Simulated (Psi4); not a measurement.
# PBE/def2-SVPD run of C2H5N (aziridine)

Aim: the vertical ionisation energy of C2H5N (aziridine) at PBE/def2-SVPD, from 2 runs. 

The results are computed with Psi4 1.11.

3 further runs of the same task are left out: 3 set aside as unsound or not needed.

**1. The molecule**

C2H5N has 8 atoms, charge 0, and is taken as a singlet. As SMILES, `C1CN1`. The shape is that of a PBE0-D4/def2-TZVP optimisation.

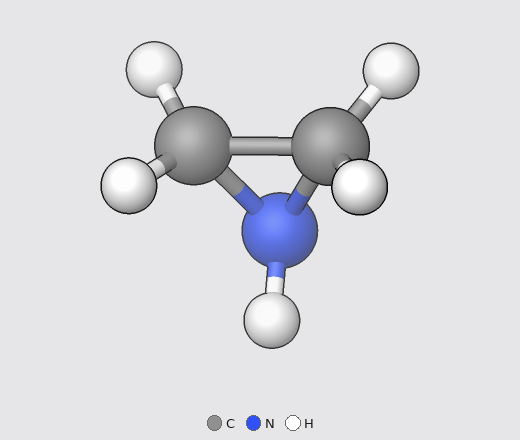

The structure, seen from a chosen angle (carbon grey, nitrogen blue, hydrogen white).

**2. Energy and forces at PBE/def2-SVPD**

The input, c2h5n.dat:

```
memory 1600 MB

molecule mol {
  C
  C 1 R2
  N 1 R3 2 A3
  H 1 R4 3 A4 2 D4
  H 1 R5 4 A5 3 D5
  H 2 R6 3 A6 1 D6
  H 2 R7 6 A7 3 D7
  H 3 R8 1 A8 5 D8

  R2 = 1.474395
  R3 = 1.45824
  A3 = 59.63293
  R4 = 1.085386
  A4 = 118.83205
  D4 = 107.1674
  R5 = 1.084355
  A5 = 114.75786
  D5 = -141.53611
  R6 = 1.084356
  A6 = 114.89004
  D6 = 111.35062
  R7 = 1.085381
  A7 = 114.76014
  D7 = -143.07604
  R8 = 1.013479
  A8 = 110.35909
  D8 = 146.09602
  units angstrom
  symmetry c1
}

set {
  basis def2-SVPD
  puream true
  e_convergence 1e-09
  d_convergence 1e-08
  scf_type pk
  dft_radial_points 99
  dft_spherical_points 590
}

e_tot, wfn = gradient("pbe", return_wfn=True)
```

The run is started by

```console
$ psi4 -n 1 c2h5n.dat c2h5n.out
```

c2h5n.out:

```text
Psi4 1.11 release

gradient() will perform analytic gradient computation.

   => Loading Basis Set <=

    Name: DEF2-SVPD
    Role: ORBITAL
    Keyword: BASIS

         ---------------------------------------------------------
                                   SCF
                              RKS Reference
                        1 Threads,   1525 MiB Core
         ---------------------------------------------------------

  ==> Geometry <==

    Molecular point group: c1
    Full point group: C1

    Geometry (in Angstrom), charge = 0, multiplicity = 1:

       Center              X                  Y                   Z               Mass
    ------------   -----------------  -----------------  -----------------  -----------------
         C            0.021357561715    -0.423886513853    -0.737196844815    12.000000000000
         C            0.021357561715    -0.423886513853     0.737198155185    12.000000000000
         N            0.021357561715     0.834289320486    -0.000001166934    14.003074004430
         H           -0.887117583054    -0.733615036960    -1.243955093200     1.007825032230
         H            0.937487845880    -0.636703892028    -1.276863252892     1.007825032230
         H            0.937488394737    -0.636611640244     1.276902011132     1.007825032230
         H           -0.887129609801    -0.733633675846     1.243912739531     1.007825032230
         H           -0.906080147863     1.242944405202     0.000004206854     1.007825032230

  Running in c1 symmetry.

  Rotational constants: A =      0.77612  B =      0.71500  C =      0.45512 [cm^-1]
  Rotational constants: A =  23267.48880  B =  21435.13152  C =  13644.13662 [MHz]
  Nuclear repulsion =   76.577793523299334

  Charge       = 0
  Multiplicity = 1
  Electrons    = 24
  Nalpha       = 12
  Nbeta        = 12

  ==> Algorithm <==

  SCF Algorithm Type is PK.
  DIIS enabled.
  MOM disabled.
  Fractional occupation disabled.
  Guess Type is SAD.
  Energy threshold   = 1.00e-09
  Density threshold  = 1.00e-08
  Integral threshold = 1.00e-12

  ==> Primary Basis <==

  Basis Set: DEF2-SVPD
    Blend: DEF2-SVPD
    Number of shells: 44
    Number of basis functions: 100
    Number of Cartesian functions: 106
    Spherical Harmonics?: true
    Max angular momentum: 2

  ==> DFT Potential <==

   => LibXC <=

    Version 7.1.2

   => Composite Functional: PBE <=

    PBE GGA Exchange-Correlation Functional

    Deriv               =              1
    GGA                 =           TRUE
    Meta                =          FALSE

    Exchange Hybrid     =          FALSE
    MP2 Hybrid          =          FALSE

   => Exchange Functionals <=

    1.0000     XC_GGA_X_PBE

   => Correlation Functionals <=

    1.0000     XC_GGA_C_PBE

   => LibXC Density Thresholds  <==

    XC_GGA_C_PBE:  1.00E-12
    XC_GGA_X_PBE:  1.00E-15

   => Molecular Quadrature <=

    Radial Scheme          =       TREUTLER
    Pruning Scheme         =           NONE
    Nuclear Scheme         =       TREUTLER

    Blocking Scheme        =         OCTREE
    BS radius alpha        =              1
    Pruning alpha          =              1
    Radial Points          =             99
    Spherical Points       =            590
    Total Points           =         444816
    Total Blocks           =           3205
    Max Points             =            256
    Max Functions          =            100
    Weights Tolerance      =       1.00E-15

  ==> Integral Setup <==

  Using in-core PK algorithm.
   Calculation information:
      Number of atoms:                   8
      Number of AO shells:              44
      Number of primitives:             72
      Number of atomic orbitals:       106
      Number of basis functions:       100

      Integral cutoff                 1.00e-12
      Number of threads:                 1

  Performing in-core PK
  Using 25507550 doubles for integral storage.
  We computed 490501 shell quartets total.
  Whereas there are 490545 unique shell quartets.

  ==> DiskJK: Disk-Based J/K Matrices <==

    J tasked:                  Yes
    K tasked:                   No
    wK tasked:                  No
    Memory [MiB]:              762
    Schwarz Cutoff:          1E-12

  Cached 25.0% of DFT collocation blocks in 0.309 [GiB].

  Minimum eigenvalue in the overlap matrix is 1.3752974474E-04.
  Reciprocal condition number of the overlap matrix is 1.3860342978E-05.
    Using symmetric orthogonalization.

  ==> Pre-Iterations <==

  SCF Guess: Superposition of Atomic Densities via on-the-fly atomic UHF (no occupation information).

   -------------------------
    Irrep   Nso     Nmo
   -------------------------
     A        100     100
   -------------------------
    Total     100     100
   -------------------------

  ==> Iterations <==

                        Total Energy        Delta E     RMS |[F,P]|

   @RKS iter SAD:  -133.41617107998417   -1.33416e+02   0.00000e+00
   @RKS iter   1:  -133.31857695348168    9.75941e-02   7.94922e-03 DIIS/ADIIS
   @RKS iter   2:  -132.56606237164596    7.52515e-01   1.43132e-02 DIIS/ADIIS
   @RKS iter   3:  -133.64921303617126   -1.08315e+00   1.51390e-03 DIIS/ADIIS
   @RKS iter   4:  -133.65173787169400   -2.52484e-03   1.35707e-03 DIIS/ADIIS
   @RKS iter   5:  -133.65986068890058   -8.12282e-03   1.20193e-04 DIIS/ADIIS
   @RKS iter   6:  -133.65992715085889   -6.64620e-05   1.87314e-05 DIIS
   @RKS iter   7:  -133.65992895682504   -1.80597e-06   5.39352e-06 DIIS
   @RKS iter   8:  -133.65992912159692   -1.64772e-07   3.62315e-07 DIIS
   @RKS iter   9:  -133.65992912227259   -6.75669e-10   7.48632e-08 DIIS
   @RKS iter  10:  -133.65992912230180   -2.92175e-11   1.10221e-08 DIIS
   @RKS iter  11:  -133.65992912230249   -6.82121e-13   3.15956e-09 DIIS
  Energy and wave function converged.

  ==> Post-Iterations <==

   Electrons on quadrature grid:
      Ntotal   =   23.9999981033 ; deviation = -1.897e-06

    Orbital Energies [Eh]
    ---------------------

    Doubly Occupied:

       1A    -13.995458     2A     -9.923539     3A     -9.923413
       4A     -0.880135     5A     -0.590054     6A     -0.550127
       7A     -0.474199     8A     -0.423790     9A     -0.330229
      10A     -0.312003    11A     -0.298350    12A     -0.212509

    Virtual:

      13A      0.006610    14A      0.033952    15A      0.035756
      16A      0.061983    17A      0.079702    18A      0.103973
      19A      0.123313    20A      0.134736    21A      0.162665
      22A      0.170748    23A      0.176308    24A      0.186641
      25A      0.203940    26A      0.227476    27A      0.232268
      28A      0.254994    29A      0.267008    30A      0.292110
      31A      0.307086    32A      0.313983    33A      0.334599
      34A      0.348504    35A      0.365974    36A      0.374995
      37A      0.379514    38A      0.395697    39A      0.395911
      40A      0.403294    41A      0.441461    42A      0.442801
      43A      0.445624    44A      0.453369    45A      0.473636
      46A      0.490763    47A      0.521196    48A      0.538336
      49A      0.559151    50A      0.594996    51A      0.601043
      52A      0.636289    53A      0.720030    54A      0.751596
      55A      0.814925    56A      0.820065    57A      0.855508
      58A      0.889451    59A      0.923906    60A      0.962060
      61A      0.968055    62A      1.037159    63A      1.050832
      64A      1.095477    65A      1.141834    66A      1.195173
      67A      1.279446    68A      1.380787    69A      1.409955
      70A      1.448753    71A      1.531497    72A      1.554257
      73A      1.591748    74A      1.652096    75A      1.708112
      76A      1.729934    77A      1.770652    78A      1.811802
      79A      1.892143    80A      1.914052    81A      1.926574
      82A      2.048438    83A      2.052568    84A      2.099607
      85A      2.116496    86A      2.141486    87A      2.227971
      88A      2.341222    89A      2.409356    90A      2.426285
      91A      2.623627    92A      2.656261    93A      2.730480
      94A      2.824330    95A      2.870806    96A      2.970242
      97A      3.015561    98A      3.065954    99A      3.162323
     100A      3.396017

    Final Occupation by Irrep:
              A
    DOCC [    12 ]
    NA   [    12 ]
    NB   [    12 ]

  @RKS Final Energy:  -133.65992912230249

   => Energetics <=

    Nuclear Repulsion Energy =             76.5777935232993343
    One-Electron Energy =                -330.7669431124892867
    Two-Electron Energy =                 139.9474857611797631
    DFT Exchange-Correlation Energy =     -19.4182652942922971
    Empirical Dispersion Energy =           0.0000000000000000
    VV10 Nonlocal Energy =                  0.0000000000000000
    Total Energy =                       -133.6599291223024863

Computation Completed

Properties will be evaluated at   0.000000,   0.000000,   0.000000 [a0]

Properties computed using the SCF density matrix

 Multipole Moments:

 ------------------------------------------------------------------------------------
     Multipole            Electronic (a.u.)      Nuclear  (a.u.)        Total (a.u.)
 ------------------------------------------------------------------------------------

 L = 1.  Multiply by 2.5417464519 to convert [e a0] to [Debye]
 Dipole X            :          0.2542678           -0.7550541           -0.5007863
 Dipole Y            :          1.0189365           -1.4063961           -0.3874596
 Dipole Z            :          0.0000001            0.0000006            0.0000007
 Magnitude           :                                                    0.6331760

 ------------------------------------------------------------------------------------

	total time  =         27 seconds =       0.45 minutes

         ------------------------------------------------------------
                                   SCF GRAD
         ------------------------------------------------------------

  ==> Geometry <==

    Molecular point group: c1
    Full point group: C1

    Geometry (in Angstrom), charge = 0, multiplicity = 1:

       Center              X                  Y                   Z               Mass
    ------------   -----------------  -----------------  -----------------  -----------------
         C            0.021357561715    -0.423886513853    -0.737196844815    12.000000000000
         C            0.021357561715    -0.423886513853     0.737198155185    12.000000000000
         N            0.021357561715     0.834289320486    -0.000001166934    14.003074004430
         H           -0.887117583054    -0.733615036960    -1.243955093200     1.007825032230
         H            0.937487845880    -0.636703892028    -1.276863252892     1.007825032230
         H            0.937488394737    -0.636611640244     1.276902011132     1.007825032230
         H           -0.887129609801    -0.733633675846     1.243912739531     1.007825032230
         H           -0.906080147863     1.242944405202     0.000004206854     1.007825032230

  Nuclear repulsion =   76.577793523299334

  ==> Basis Set <==

  Basis Set: DEF2-SVPD
    Blend: DEF2-SVPD
    Number of shells: 44
    Number of basis functions: 100
    Number of Cartesian functions: 106
    Spherical Harmonics?: true
    Max angular momentum: 2

  ==> DirectJKGrad: Integral-Direct SCF Gradients <==

    Gradient:                    1
    J tasked:                  Yes
    K tasked:                   No
    wK tasked:                  No
    Integrals threads:           1
    Schwarz Cutoff:          1E-12

  ==> DFT Potential <==

   => LibXC <=

    Version 7.1.2

   => Composite Functional: PBE <=

    PBE GGA Exchange-Correlation Functional

    Deriv               =              1
    GGA                 =           TRUE
    Meta                =          FALSE

    Exchange Hybrid     =          FALSE
    MP2 Hybrid          =          FALSE

   => Exchange Functionals <=

    1.0000     XC_GGA_X_PBE

   => Correlation Functionals <=

    1.0000     XC_GGA_C_PBE

   => LibXC Density Thresholds  <==

    XC_GGA_C_PBE:  1.00E-12
    XC_GGA_X_PBE:  1.00E-15

   => Molecular Quadrature <=

    Radial Scheme          =       TREUTLER
    Pruning Scheme         =           NONE
    Nuclear Scheme         =       TREUTLER

    Blocking Scheme        =         OCTREE
    BS radius alpha        =              1
    Pruning alpha          =              1
    Radial Points          =             99
    Spherical Points       =            590
    Total Points           =         444816
    Total Blocks           =           3205
    Max Points             =            256
    Max Functions          =            100
    Weights Tolerance      =       1.00E-15

  -Total Gradient:
     Atom            X                  Y                   Z
    ------   -----------------  -----------------  -----------------
       1       -0.000704233819     0.000608938447     0.002119478975
       2       -0.000701389924     0.000604878830    -0.002118594363
       3       -0.006933061071    -0.006443754901     0.000001265364
       4        0.009019864327     0.003269017005     0.005402662168
       5       -0.009142110976     0.002331165896     0.005738954222
       6       -0.009139958930     0.002337875006    -0.005736995236
       7        0.009020999790     0.003268545583    -0.005408241184
       8        0.008583553829    -0.005977661103     0.000001470166

	total time  =          6 seconds =       0.10 minutes

    Psi4 run time: 0:00:33.73
```

Run time: 36 s. Hardware: 1 thread of Intel Xeon at 2.70GHz, shared host; peak memory 0.74 GiB.

(Part 1 of 2 ends here.)
